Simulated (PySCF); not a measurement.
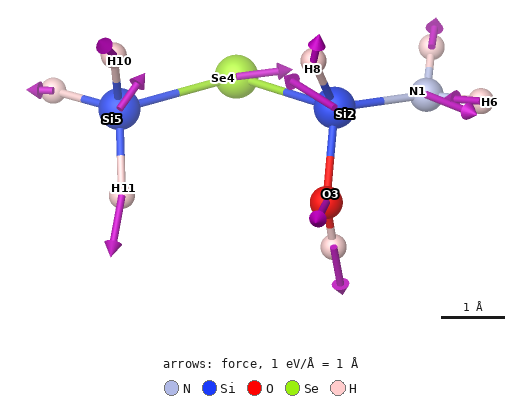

Starting geometry of Si$_{2}$NH$_{7}$SeO with the computed forces as purple arrows. A ball-and-stick model, seen at a tilt.

The start comes from GFN2-xTB. Its atoms were then displaced at random by about 0.01 Å.

The calculation used PySCF, PBE0-D3(BJ)/def2-SVP geometry optimisation, gas phase. 

### What follows when this structure is relaxed?

It isn't relaxed: the largest force vector, on a Si atom, is 1.39 eV/Å. The final displacements have little in common with the starting forces (cosine between the two patterns 0.01). Over 18 geometry steps the energy falls by 4.26 kcal/mol. The atom that moves furthest after the best rigid fit is an H atom (0.69 Å). By element the largest moves are H 0.69 Å, O 0.40 Å, Se 0.36 Å, Si 0.25 Å, N 0.21 Å. Near-neighbour distances that change, for instance: Se–Si 2.338 → 2.286 Å, H–Si 1.441 → 1.492 Å, Se–Si 2.247 → 2.285 Å, O–Si 1.623 → 1.658 Å. Among the angles between lasting bonds that change: Si–Se–Si 99.4° → 94.7°, N–Si–H 123.1° → 118.8°, Si–N–H 117.0° → 120.6°. Among other motions, groups turn about Se–Si by about 25°.

Run time: the PBE0-D3(BJ)/def2-SVP geometry optimisation behind this (12 atoms in its input) took 2.1 min of wall time on one thread of Arm Neoverse V2, with a peak memory of 0.55 GiB. The host was shared with other jobs.
